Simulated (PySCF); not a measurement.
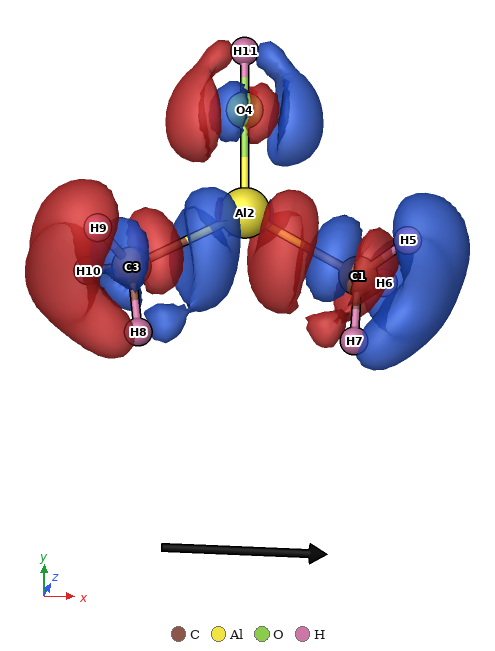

Figure. C2H7AlO, SMILES `C[Al](C)O`. Change of the electron density in a uniform field of 0.21 V/Å along +x (arrow), surfaces at ±0.0015 e/Å³ (red: gain, blue: loss).

Level of theory: PBE/def2-TZVP (PySCF), at a geometry from GFN2-xTB. No frequency check shows the geometry to be a minimum. A basis without diffuse functions makes polarisabilities too small.

Geometry (Å), atoms numbered from 1:

```
C1       1.7685   -0.8798   -0.0009
Al2      0.0002    0.0524    0.0048
C3      -1.7672   -0.8820   -0.0009
O4      -0.0017    1.6999   -0.0016
H5       2.4166   -0.5078    0.7973
H6       2.3072   -0.7058   -0.9364
H7       1.6844   -1.9603    0.1235
H8      -1.6817   -1.9624    0.1235
H9      -2.4157   -0.5108    0.7973
H10     -2.3061   -0.7088   -0.9364
H11     -0.0021    2.6458   -0.0075
```

Q: How large is the response?

A: The induced dipole is 0.67 D (along the field); α along this axis, from the fields in both directions, is 66 bohr³ (9.8 Å³).

Q: Which atoms gain and lose the most charge?

A: Electrons gather most on H9 (Hirshfeld charge changes by −0.008 e) and leave H5 most (+0.008 e); 0.056 electrons are displaced in all.

Cost of the run: 84 s on 1 thread of Arm Neoverse N1 (shared host), peak memory 0.6 GiB.
